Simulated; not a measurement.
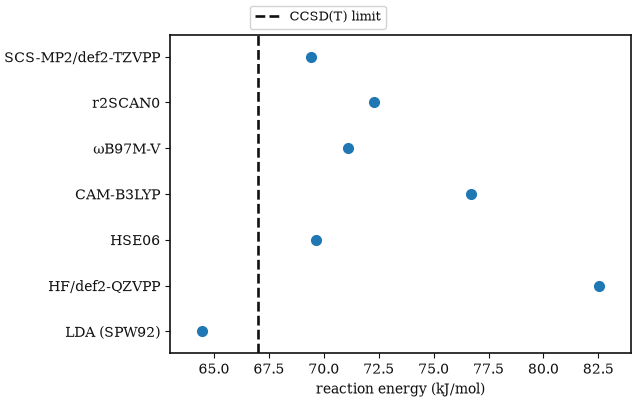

Electronic reaction energy of AlNH₃Cl ([NH2][AlH][Cl]) + BH₃S (BS) → AlBNH₅S (B[S][AlH][NH2]) + HCl (Cl) (SMILES in brackets) at several levels (functionals in def2-TZVPP unless a basis is named), isolated molecules at PBE0-D4 triple-zeta geometries, minima by their frequencies, no zero-point or thermal terms. The line is frozen-core CCSD(T) at the basis limit (MP2 extrapolated from triple and quadruple zeta, plus CCSD(T) less MP2 in a smaller set). No dispersion term is added to r2SCAN0, CAM-B3LYP and HSE06. The distance of SCS-MP2/def2-TZVPP to the limit includes basis error.

What range do the values span, the line included?

From 64.4 kJ/mol (LDA (SPW92)) to 82.5 kJ/mol (HF/def2-QZVPP).

Give the values.

```csv
level,kJ/mol,less CCSD(T) limit
SCS-MP2/def2-TZVPP,69.4,2.4
r2SCAN0,72.3,5.3
ωB97M-V,71.1,4.1
CAM-B3LYP,76.7,9.7
HSE06,69.6,2.6
HF/def2-QZVPP,82.5,15.5
LDA (SPW92),64.4,−2.6
CCSD(T) limit,67.0,0.0
```

Known limits of this run: one conformer of each flexible molecule.
